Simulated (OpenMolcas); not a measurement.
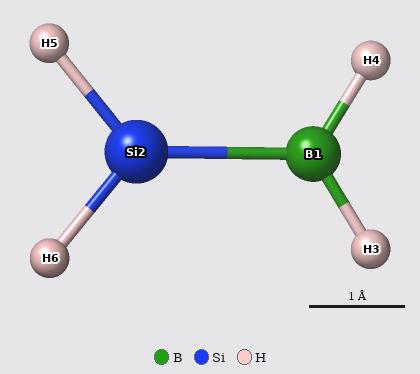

Fig. 1: The structure as given in the input (ball-and-stick view, seen on its broad side; atoms are numbered from 1 in the order of the input).

## Single-point calculation, with input and output: BSiH4 (part 1 of 3)

- system: BSiH4, multiplicity 2, SMILES B[SiH2]
- method: CCSD/ANO-L-VDZ, ROHF, in an applied electric field (OpenMolcas 26.06)

The geometry comes from this level: GFN2-xTB.

## The input
```
* BH4Si CCSD
&GATEWAY
COORD
6
bohr
B     -0.00697309    -1.95998614     0.21669489
Si     0.00837149     1.56769790    -0.17377921
H     -1.38133311    -2.95602299     1.65596700
H      1.35578401    -3.25998543    -0.96852243
H      1.56492000     3.13498005    -1.86716279
H     -1.54075040     3.47331662     1.13678365
BASIS
ANO-L-VDZ
GROUP
NoSym
&SEWARD
&FFPT
DIPOLE
X 0.005
&SCF
UHF
SPIN
2
PRORBITALS
1 1
&RASSCF
FILEORB
$Project.UnaOrb
SPIN
2
NACTEL
1 0 0
INACTIVE
11
RAS2
1
OUTORBITALS
Canonical
ORBLISTING
Nothing
&MOTRA
JOBIPH
FROZEN
6
&CCSDT
CCSD
ITERATIONS
50
EXTRAPOLATION
5 4
```

Launch command:
```bash
export MOLCAS_MEM=1860
pymolcas test.inp > test.log
```

## What the program printed
```
--- Start Module: gateway ---

                                              &GATEWAY

                       available to each process: 1.9 GB of memory, 1 thread

++    Symmetry information:
      ---------------------

                    Character Table for C1

                             E
                    a        1  x, y, xy, Rz, z, xz, Ry, yz, Rx, I
--

++    Basis set information:
      ----------------------

      Basis set label: B.ANO-L...3S2P.

      Electronic valence basis set:
      ------------------
      Associated Effective Charge   5.000000 au
      Associated Actual Charge      5.000000 au
      Nuclear Model: Point charge

      Shell  nPrim  nBasis  Cartesian Spherical Contaminant
         s      14       3        X
         p       9       2        X

      Basis set label: SI.ANO-L...4S3P.

      Electronic valence basis set:
      ------------------
      Associated Effective Charge  14.000000 au
      Associated Actual Charge     14.000000 au
      Nuclear Model: Point charge

      Shell  nPrim  nBasis  Cartesian Spherical Contaminant
         s      17       4        X
         p      12       3        X

      Basis set label: H.ANO-L...2S.

      Electronic valence basis set:
      ------------------
      Associated Effective Charge   1.000000 au
      Associated Actual Charge      1.000000 au
      Nuclear Model: Point charge

      Shell  nPrim  nBasis  Cartesian Spherical Contaminant
         s       8       2        X
--

++    Molecular structure info:
      -------------------------

                    ************************************************
                    **** Cartesian Coordinates / bohr, angstrom ****
                    ************************************************

     Center  Label                x              y              z                     x              y              z
        1      B1              -0.006973      -1.959986       0.216695             -0.003690      -1.037180       0.114670
        2      SI2              0.008371       1.567698      -0.173779              0.004430       0.829590      -0.091960
        3      H3              -1.381333      -2.956023       1.655967             -0.730970      -1.564260       0.876300
        4      H4               1.355784      -3.259985      -0.968522              0.717450      -1.725110      -0.512520
        5      H5               1.564920       3.134980      -1.867163              0.828120       1.658960      -0.988060
        6      H6              -1.540750       3.473317       1.136784             -0.815330       1.838000       0.601560

                    ***************************************
                    *    InterNuclear Distances / bohr    *
                    ***************************************

               1 B1            2 SI2           3 H3            4 H4            5 H5            6 H6
    1 B1       0.000000
    2 SI2      3.549262        0.000000
    3 H3       2.225412        5.073786        0.000000
    4 H4       2.225274        5.074807        3.804228        0.000000
    5 H5       5.724683        2.783301        7.628445        6.461182        0.000000
    6 H6       5.720124        2.783655        6.452238        7.626243        4.333977        0.000000

                    *******************************************
                    *    InterNuclear Distances / angstrom    *
                    *******************************************

               1 B1            2 SI2           3 H3            4 H4            5 H5            6 H6
    1 B1       0.000000
    2 SI2      1.878189        0.000000
    3 H3       1.177637        2.684932        0.000000
    4 H4       1.177564        2.685472        2.013111        0.000000
    5 H5       3.029372        1.472859        4.036799        3.419110        0.000000
    6 H6       3.026959        1.473047        3.414377        4.035634        2.293442        0.000000

                    **************************************
                    *    Valence Bond Angles / degree    *
                    **************************************
                          Atom centers                 Phi
                      3 H3       1 B1       4 H4       117.46
                      5 H5       2 SI2      6 H6       102.25
--

            Nuclear Potential Energy             42.60655120 au

--- Stop Module: gateway /rc=_RC_ALL_IS_WELL_ ---

--- Start Module: seward ---

                                              &SEWARD

                       available to each process: 1.9 GB of memory, 1 thread

               SEWARD will generate:
                  Multipole Moment integrals up to order  2
                  Kinetic Energy integrals
                  Nuclear Attraction integrals (point charge)
                  One-Electron Hamiltonian integrals
                  Velocity integrals
                  Orbital angular momentum around (  0.0036   0.5271  -0.0586 )
                  Velocity quadrupole around (  0.0036   0.5271  -0.0586 )
                  Two-Electron Repulsion integrals

                   Integrals are discarded if absolute value <: 1.00E-14
                   Integral cutoff threshold is set to       <: 1.00E-16

            Nuclear Potential Energy             42.60655120 au

      Basis set specifications :
      Symmetry species         a
      Basis functions           30

--- Stop Module: seward /rc=_RC_ALL_IS_WELL_ ---

--- Start Module: ffpt ---

                                               &FFPT

                       available to each process: 1.9 GB of memory, 1 thread

      Header of the ONEINT file:
      --------------------------

      Cartesian coordinates in angstrom:
      -----------------------------------------------------
      No.  Label        X            Y            Z
      -----------------------------------------------------
       1   B1        -0.00369000  -1.03718000   0.11467000
       2   SI2        0.00443000   0.82959000  -0.09196000
       3   H3        -0.73097000  -1.56426000   0.87630000
       4   H4         0.71745000  -1.72511000  -0.51252000
       5   H5         0.82812000   1.65896000  -0.98806000
       6   H6        -0.81533000   1.83800000   0.60156000
      -----------------------------------------------------
      Nuclear repulsion energy =   42.60655120

      The following tasks will be executed:
      -------------------------------------

      FFPT    DIPO    COMP    COMP0   X= 0.005000

--- Stop Module: ffpt /rc=_RC_ALL_IS_WELL_ ---

--- Start Module: scf ---

                                                &SCF

                       available to each process: 1.9 GB of memory, 1 thread

++    Input section:
      --------------

      Header of the integral files:

      Cartesian coordinates in angstrom:
      -----------------------------------------------------
      No.  Label        X            Y            Z
      -----------------------------------------------------
       1   B1        -0.00369000  -1.03718000   0.11467000
       2   SI2        0.00443000   0.82959000  -0.09196000
       3   H3        -0.73097000  -1.56426000   0.87630000
       4   H4         0.71745000  -1.72511000  -0.51252000
       5   H5         0.82812000   1.65896000  -0.98806000
       6   H6        -0.81533000   1.83800000   0.60156000
      -----------------------------------------------------
      Nuclear repulsion energy =   42.60653881
--

++    Orbital specifications:
      -----------------------

      Symmetry species               1
                                     a
      Frozen orbitals                0
      Occupied orbitals alpha       12
      Occupied orbitals beta        11
      Secondary orbitals alpha      18
      Secondary orbitals beta       19
      Deleted orbitals               0
      Total number of orbitals      30
      Number of basis functions     30
--

      Molecular charge                           0.000

++    Optimization specifications:
      ----------------------------

      SCF Algorithm: Conventional USCF
      D(i)-D(i-1) density differences are used
      Number of density matrices in core                 5
      Maximum number of NDDO SCF iterations            400
      Maximum number of HF SCF iterations              400
      Threshold for SCF energy change             1.00E-09
      Threshold for density matrix                1.00E-04
      Threshold for Fock matrix                   1.50E-04
      Threshold for linear dependence             1.00E-09
      Threshold at which DIIS is turned on        1.50E-01
      Maximum depth in the DIIS procedure                5
      Maximum depth in the BFGS Hessian update          30
      Threshold at which QNR/C2DIIS is turned on  7.50E-02
      Threshold for Norm(delta) (QNR/C2DIIS)      1.00E-03
      All orbitals punched on: UHFORB
--

      Input vectors read from INPORB
      Orbital file label: *Guess orbitals

++ Convergence information
                               UHF SCF        iterations: Energy and convergence statistics

Iter     Tot. SCF        One-elec.       Two-elec.     Energy      Max Dij or  Max Fij      DNorm      TNorm      AccCon     Time
         Energy          Energy          Energy        Change      Delta Norm                                                in Sec.
   1  -315.584829501  -514.925072390   156.733704079   0.00E+00    2.83E-01*   1.41E-01*    6.21E+00   6.31E+01   None         0.
   2  -315.819884055  -520.665768196   162.239345330  -2.35E-01*   1.55E-01*   3.80E-02*    1.85E+00   6.42E+01   EDIIS        0.
   3  -315.831737943  -520.090859877   161.652583124  -1.19E-02*   6.36E-02*   1.11E-02*    5.98E-01   6.41E+01   EDIIS        0.
   4  -315.834214831  -520.209539477   161.768785835  -2.48E-03*   5.19E-02*   1.75E-02*    2.21E-01   6.41E+01   c2DIIS       0.
   5  -315.835711880  -520.217341396   161.775090704  -1.50E-03*   3.69E-02*   4.55E-03*    1.27E-01   6.41E+01   QNRc2DIIS    0.
   6  -315.836027802  -520.237613719   161.795047107  -3.16E-04*   9.05E-02*   3.76E-03*    7.44E-02   6.41E+01   QNRc2DIIS    0.
   7  -315.836331020  -520.258572854   161.815703023  -3.03E-04*   3.58E-03*   5.58E-04*    1.55E-01   6.41E+01   QNRc2DIIS    0.
   8  -315.836335074  -520.257085555   161.814211669  -4.05E-06*   4.46E-03*   2.09E-04*    9.95E-03   6.41E+01   QNRc2DIIS    0.
   9  -315.836336797  -520.257668826   161.814793218  -1.72E-06*   1.23E-03*   5.51E-05     1.06E-02   6.41E+01   QNRc2DIIS    0.
  10  -315.836336851  -520.257567059   161.814691397  -5.37E-08*   3.84E-04    2.19E-05     2.43E-03   6.41E+01   QNRc2DIIS    0.
  11  -315.836336858  -520.257518364   161.814642695  -7.30E-09*   5.56E-05    4.96E-06     6.86E-04   6.41E+01   QNRc2DIIS    0.
  12  -315.836336859  -520.257532810   161.814657141  -5.00E-10    3.59E-05    2.08E-06     1.31E-04   6.41E+01   QNRc2DIIS    0.

       Convergence after  12 Iterations
--

 *****************************************************************************************************************************
 *                                             SCF/KS-DFT Program, Final results                                             *
 *                                                       Final Results                                                       *
 *****************************************************************************************************************************

::    Total SCF energy                               -315.8363368585
      One-electron energy                            -520.2575328101
      Two-electron energy                             161.8146571406
      Nuclear repulsion energy                         42.6065388110
      Kinetic energy (interpolated)                   316.1683782334
      Virial theorem                                    0.9989497957
      Total spin, S(S+1)                                0.7584517101
      Total spin, S                                     0.5042169637
      Max non-diagonal density matrix element           0.0000118803
      Max non-diagonal Fock matrix element              0.0000032581

      All orbitals with orbital energies smaller than  E(LUMO)+0.5 are printed

++    Molecular orbitals:
      -------------------

      Title: UHF orbitals (alpha)

      Molecular orbitals for symmetry species 1: a

          Orbital            1         2         3         4         5         6         7         8         9        10
          Energy          -68.7854   -7.6272   -6.1476   -4.2581   -4.2506   -4.2503   -0.7837   -0.6607   -0.5236   -0.4620
          Occ. No.          1.0000    1.0000    1.0000    1.0000    1.0000    1.0000    1.0000    1.0000    1.0000    1.0000

          Orbital           11        12        13        14        15        16        17        18        19        20
          Energy           -0.4604   -0.3153    0.0495    0.0698    0.0741    0.1178    0.1616    0.1718    0.1823    0.2680
          Occ. No.          1.0000    1.0000    0.0000    0.0000    0.0000    0.0000    0.0000    0.0000    0.0000    0.0000

          Orbital           21        22        23        24        25
          Energy            0.2735    0.3190    0.4313    0.4452    0.4849
          Occ. No.          0.0000    0.0000    0.0000    0.0000    0.0000

--

++    Static properties:
      ------------------

      LoProp Charges per center

                   B1       SI2      H3       H4       H5       H6
      Nuclear      5.0000  14.0000   1.0000   1.0000   1.0000   1.0000
      Electronic  -5.2250 -13.6531  -0.9795  -0.9936  -1.0847  -1.0641

      Total       -0.2250   0.3469   0.0205   0.0064  -0.0847  -0.0641
--

      All orbitals with orbital energies smaller than  E(LUMO)+0.5 are printed

++    Molecular orbitals:
      -------------------

      Title: UHF orbitals (beta)

      Molecular orbitals for symmetry species 1: a

          Orbital            1         2         3         4         5         6         7         8         9        10
          Energy          -68.7808   -7.6264   -6.1414   -4.2472   -4.2462   -4.2375   -0.7403   -0.6439   -0.5201   -0.4661
          Occ. No.          1.0000    1.0000    1.0000    1.0000    1.0000    1.0000    1.0000    1.0000    1.0000    1.0000

          Orbital           11        12        13        14        15        16        17        18        19        20
          Energy           -0.4536   -0.0067    0.0704    0.0751    0.0916    0.1237    0.1836    0.1928    0.1979    0.2775
          Occ. No.          1.0000    0.0000    0.0000    0.0000    0.0000    0.0000    0.0000    0.0000    0.0000    0.0000

          Orbital           21        22        23        24
          Energy            0.2841    0.3771    0.4330    0.4584
          Occ. No.          0.0000    0.0000    0.0000    0.0000

--

++    Molecular charges:
      ------------------

      Mulliken charges per centre and basis function type
      ---------------------------------------------------

                            B1                      SI2                     H3                      H4                      H5                      H6
                     alpha        beta       alpha        beta       alpha        beta       alpha        beta       alpha        beta       alpha        beta
      1s           0.9996      0.9996      1.0000      1.0000      0.4100      0.4313      0.4303      0.4512      0.5761      0.6743      0.5504      0.6520
      2s           0.5527      0.5389      0.9998      0.9996      0.0128      0.0130      0.0105      0.0107     -0.0250     -0.0203     -0.0214     -0.0170
      2px          0.3899      0.2916      1.0000      1.0000      0.0000      0.0000      0.0000      0.0000      0.0000      0.0000      0.0000      0.0000
      2pz          0.3782      0.2746      1.0000      1.0000      0.0000      0.0000      0.0000      0.0000      0.0000      0.0000      0.0000      0.0000
      2py          0.4378      0.4705      0.9999      0.9999      0.0000      0.0000      0.0000      0.0000      0.0000      0.0000      0.0000      0.0000
      3s          -0.0045     -0.0027      0.6591      0.5198      0.0000      0.0000      0.0000      0.0000      0.0000      0.0000      0.0000      0.0000
      3px          0.0083      0.0141      0.5598      0.1245      0.0000      0.0000      0.0000      0.0000      0.0000      0.0000      0.0000      0.0000
      3pz          0.0074      0.0135      0.5703      0.1191      0.0000      0.0000      0.0000      0.0000      0.0000      0.0000      0.0000      0.0000
      3py          0.0454      0.0448      0.3855      0.3328      0.0000      0.0000      0.0000      0.0000      0.0000      0.0000      0.0000      0.0000
      4s           0.0000      0.0000      0.0022      0.0012      0.0000      0.0000      0.0000      0.0000      0.0000      0.0000      0.0000      0.0000
      4px          0.0000      0.0000      0.0049      0.0040      0.0000      0.0000      0.0000      0.0000      0.0000      0.0000      0.0000      0.0000
      4pz          0.0000      0.0000      0.0053      0.0045      0.0000      0.0000      0.0000      0.0000      0.0000      0.0000      0.0000      0.0000
      4py          0.0000      0.0000      0.0546      0.0545      0.0000      0.0000      0.0000      0.0000      0.0000      0.0000      0.0000      0.0000
      Total        2.8148      2.6449      7.2415      6.1599      0.4227      0.4443      0.4408      0.4619      0.5512      0.6541      0.5291      0.6350
      Total              5.4597                 13.4014                  0.8670                  0.9026                  1.2052                  1.1640

      Charge           -0.4597                  0.5986                  0.1330                  0.0974                 -0.2052                 -0.1640

      Total electronic charge=   23.000000

      Total            charge=   -0.000000
--

++    Static properties:
      ------------------

      LoProp Charges per center

                   B1       SI2      H3       H4       H5       H6
      Nuclear      5.0000  14.0000   1.0000   1.0000   1.0000   1.0000
      Electronic  -5.2250 -13.6531  -0.9795  -0.9936  -1.0847  -1.0641

      Total       -0.2250   0.3469   0.0205   0.0064  -0.0847  -0.0641
--
```

The OpenMolcas run behind this (6 atoms in its input) took 3.6 s on one thread of Arm Neoverse V1. The host was shared, so the time is rough.
